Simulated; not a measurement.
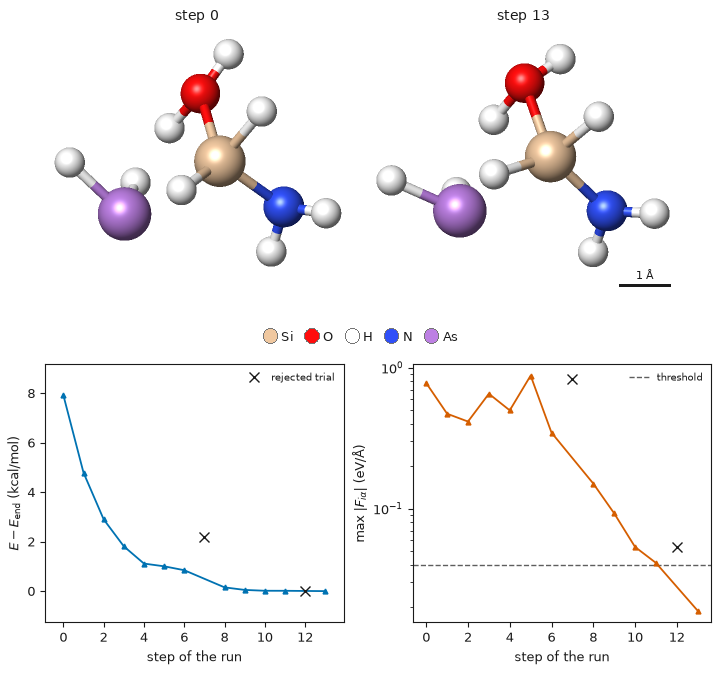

First and last geometry of a constrained relaxation of SiAsNH8O, with the history of the run. The picture is a ball-and-stick view, seen at a tilt.

The reaction that was planned forms Si1–As7, O2–H6 and breaks Si1–O2, H6–As7 (atoms numbered from 1 in input order).

These are results of an electronic-structure code, RKS PBE0-D4/def2-SVP, not measurements.

The input:
```yaml
crystal:
  periodic: [false, false, false]
  atoms:
    - {symbol: Si, position_ang: [-0.188200, 0.892700, 0.198500]}
    - {symbol: O, position_ang: [-0.699400, -0.614100, 1.084300]}
    - {symbol: H, position_ang: [0.846100, 1.909000, 0.492900]}
    - {symbol: H, position_ang: [-1.360900, 1.581900, 0.818900]}
    - {symbol: N, position_ang: [-0.802700, 0.683600, -1.411200]}
    - {symbol: H, position_ang: [0.134600, -1.228100, 0.626700]}
    - {symbol: As, position_ang: [1.825300, -0.867600, -0.225400]}
    - {symbol: H, position_ang: [-1.607800, -0.844200, 1.364500]}
    - {symbol: H, position_ang: [-0.140900, 0.433900, -2.130800]}
    - {symbol: H, position_ang: [-1.384300, 1.430700, -1.752700]}
    - {symbol: H, position_ang: [2.184200, -1.113800, 1.221900]}
    - {symbol: H, position_ang: [1.193900, -2.264000, -0.287700]}
basis:
  gaussian: {orbitals: def2-SVP}
hamiltonian: {xc: pbe0, dispersion: d4}
relax: {f_tol: 0.04, max_steps: 150, escape_saddle: false, constraints: [{distance: [0, 6]}, {distance: [1, 5]}, {distance: [0, 1]}, {distance: [5, 6]}]}
```

Run as
```bash
dft run in.yaml --threads 8 --pin off --events-out ev --progress --plain --max-ram 19148MiB
```

Question: Read the history and describe the run.

Answer: It converged. H3 moves most after the best rigid fit: 0.46 Å. By element the largest moves are H 0.46 Å, O 0.30 Å, As 0.21 Å, Si 0.13 Å, N 0.11 Å. Among the contacts that change: O2–As7 2.855 → 2.932 Å, Si1–N5 1.736 → 1.711 Å, Si1–H4 1.495 → 1.509 Å, As7–H11 1.511 → 1.521 Å. Among the angles between lasting bonds that change: O2–Si1–H3 131.9° → 107.7°, H6–O2–H8 132.2° → 116.4°, O2–Si1–N5 104.6° → 117.3°. After 11 accepted moves (13 points after the start) the energy has fallen by 7.92 kcal/mol. Largest force component left free by the constraints: 0.78 eV/Å at the start, 0.019 eV/Å at the end. The line search rejected the trial steps at points 7, 12 of the run, counted from 0.

```tsv
step	E − E(0), kcal/mol	largest force component, eV/Å	note
0	0.00	0.7782	
1	-3.13	0.4716	
2	-5.02	0.4151	
3	-6.11	0.6536	
4	-6.81	0.4983	
5	-6.92	0.8791	
6	-7.08	0.3462	
7	-5.74	0.8369	rejected
8	-7.77	0.1508	
9	-7.87	0.0927	
10	-7.91	0.0535	
11	-7.91	0.0412	
12	-7.91	0.0536	rejected
13	-7.92	0.0189
```

Run time: a run of the PBE0-D4/def2-SVP calculation behind this (12 atoms in its input) took 18 s of wall time on 8 threads of Arm Neoverse V1. The host was shared, so the time is rough. The program was a development build.
